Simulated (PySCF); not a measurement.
**C2H6B (SMILES [BH]CC): UPBE0/def2-TZVP**

Aim: the vertical ionisation energy of C2H6B at UPBE0/def2-TZVP, from 2 runs. 

The calculation is run with PySCF 2.14.0.

**1. The molecule**

C2H6B has 9 atoms, charge 0, and is taken as a doublet. As SMILES, `[BH]CC`. The coordinates come from a PBE0-D4/def2-TZVP relaxation. This is one conformer, not always the lowest.

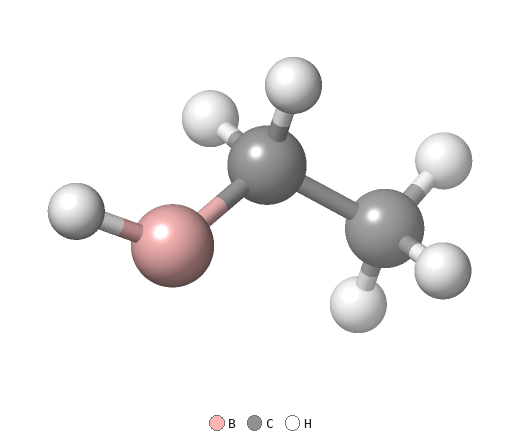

The structure, seen from a chosen angle (boron pink, carbon grey, hydrogen white).

**2. The energy at UPBE0/def2-TZVP**

job.py

```python
from pyscf import gto, dft

mol = gto.Mole()
mol.atom = '''
B       -1.415300       0.517300      -0.623600
C        0.077500       0.346900      -0.300600
C        0.504700      -0.731500       0.688600
H       -1.915600       1.307200      -1.370300
H        0.580700       0.211000      -1.273200
H        0.428600       1.341200       0.024500
H        1.588300      -0.746200       0.828800
H        0.197300      -1.721000       0.344100
H        0.042200      -0.571000       1.664600
'''
mol.spin = 1
mol.verbose = 3
mol.max_memory = 1860
mol.basis = 'def2-tzvp'
mol.charge = 0
mol.build()

mf = dft.UKS(mol)
mf.xc = 'pbe0'
mf.conv_tol = 1e-10
mf.grids.level = 5
mf.kernel()
if not mf.converged:
    mf = mf.newton().run(mf.mo_coeff, mf.mo_occ)

e_final = mf.e_tot
print('E(%s) = %.9f' % ('PBE0', e_final))
```

Started as:

```sh
OMP_NUM_THREADS=1 python job.py
```

Output:

```text
WARN: HOMO -0.14707487280911 >= LUMO -0.147074872809107

converged SCF energy = -104.473570561764  <S^2> = 0.75204557  2S+1 = 2.0020445
E(PBE0) = -104.473570562
```

Wall time 54 s (1 thread of Arm Neoverse V1, shared host); peak memory 0.76 GiB.

**3. The singlet cation, same level**

calc.py

```python
from pyscf import gto, dft

mol = gto.M(
    atom='''
B     -1.415300     0.517300    -0.623600
C      0.077500     0.346900    -0.300600
C      0.504700    -0.731500     0.688600
H     -1.915600     1.307200    -1.370300
H      0.580700     0.211000    -1.273200
H      0.428600     1.341200     0.024500
H      1.588300    -0.746200     0.828800
H      0.197300    -1.721000     0.344100
H      0.042200    -0.571000     1.664600
''',
    charge=1,
    max_memory=1860,
    verbose=4,
    basis='def2-tzvp',
)

ks = dft.RKS(mol, xc='pbe0')
ks.grids.level = 5
ks.conv_tol = 1e-10
ks.kernel()
if not ks.converged:
    ks = ks.newton().run(ks.mo_coeff, ks.mo_occ)

energy = ks.e_tot
print('E = %.10f Eh' % energy)
```

Started as:

```sh
OMP_NUM_THREADS=1 python calc.py
```

Output:

```text
PySCF version 2.14.0

[... 76 lines left out ...]
converged SCF energy = -104.182065780778
E = -104.1820657808 Eh
```

Wall time 27 s (1 thread of Arm Neoverse V1, shared host); peak memory 0.74 GiB.

**4. Results**

At UPBE0/def2-TZVP:

| quantity | value |
| --- | --- |
| doublet C2H6B: total energy | -104.47357 Eh |
| doublet C2H6B: dipole moment | 1.21 D |
| doublet C2H6B: HOMO energy (highest over α and β) | -5.44 eV |
| doublet C2H6B: LUMO energy (lowest over α and β) | -1.52 eV |
| doublet C2H6B: ⟨S²⟩ | 0.752 |
| singlet cation: total energy | -104.18207 Eh |
| singlet cation: HOMO energy | -15.44 eV |
| singlet cation: LUMO energy | -10.13 eV |
| singlet cation: HOMO–LUMO gap | 5.31 eV |
| vertical ionisation energy (to the singlet cation) | 7.932 eV |

Removing an electron at fixed nuclei costs 7.93 eV (183 kcal/mol). Only the singlet of the ionised species was computed; a triplet could lie lower.
